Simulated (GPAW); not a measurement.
# Where the electrons go in CsTl

CsTl, hexagonal, space group P6₃/mmc (No. 194); a = 4.356 Å and c = 12.580 Å. Plotted is the density by PBE in GPAW (a 450 eV cutoff and 6 × 6 × 2 k-points) minus the superposed densities of free spherical atoms, in a plane that holds the shortest Tl–Cs distance. The cell and the atoms were relaxed with PBE first. Red marks more electrons than in the free atoms, blue fewer; grey discs hide the 0.65 Å about each nucleus in or near the plane.

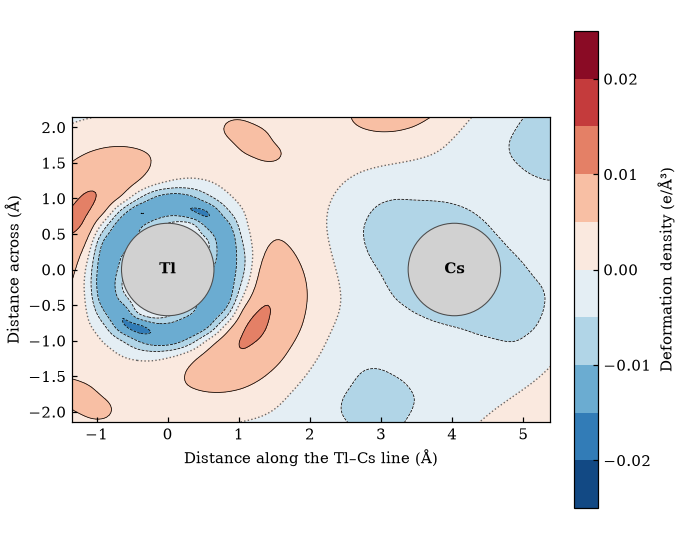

Tl and Cs are 4.03 Å apart. Along the line between them the deformation density peaks 1.51 Å from Tl, at 0.008 e/Å³; halfway it is 0.004 e/Å³. There is no strong ridge between the nuclei, as is usual for metals, whose bonding electrons are spread over the whole crystal. Summed over the region nearest to each atom, the charges are Tl −0.13 e and Cs +0.13 e (positive: electrons lost). The structure is taken as given: this run doesn't tell whether it is the form that the compound takes at room conditions.

Unless a measurement is named, the values are calculated.

Measured cost: 16 s on 4 MPI ranks of Intel Xeon Platinum 8488C (Sapphire Rapids), shared host (GPAW, SCF and density, PBE, CsTl, 4 atoms, k-mesh 6×6×2, cutoff 450 eV).
